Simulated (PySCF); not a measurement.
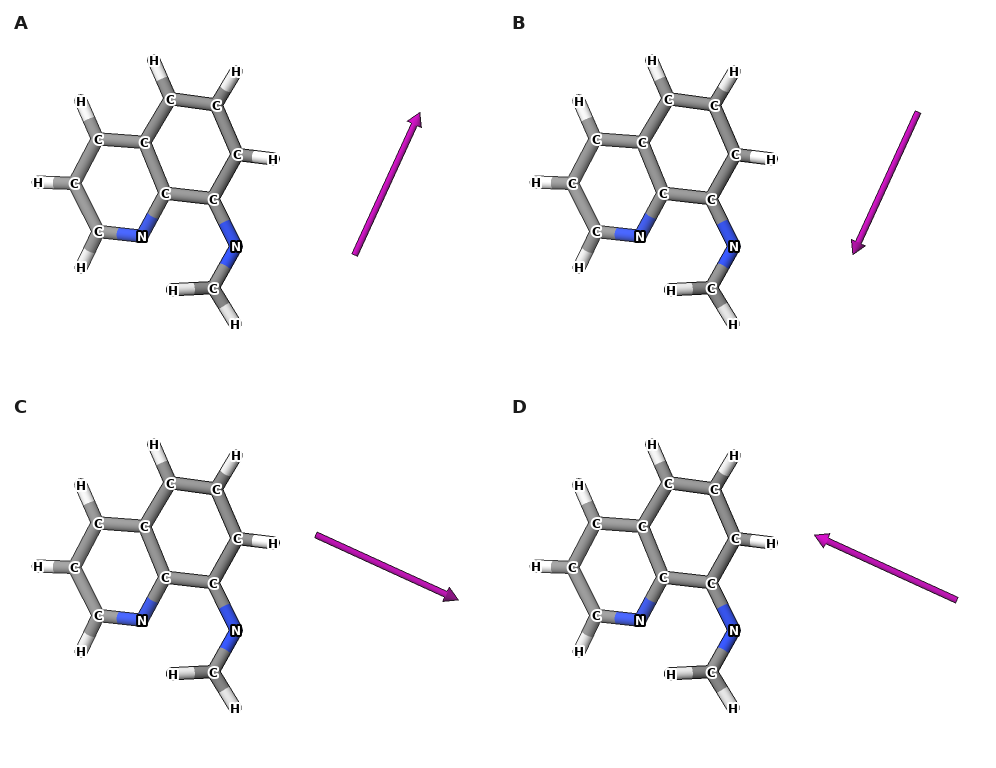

The same molecule four times, each with an arrow. Computed geometry: GFN2-xTB optimisation. No frequency run is at hand to confirm it as a minimum. Properties computed with PBE0/pcSseg-1, gas phase (PySCF 2.14.0).

Which arrow points along the dipole moment, from the negative to the positive end?

Answer. D. The dipole moment is 2.29 D.

Time and hardware: the PBE0/pcSseg-1 NMR shielding run behind this (20 atoms in its input) took 77 s on one thread (processor not recorded).
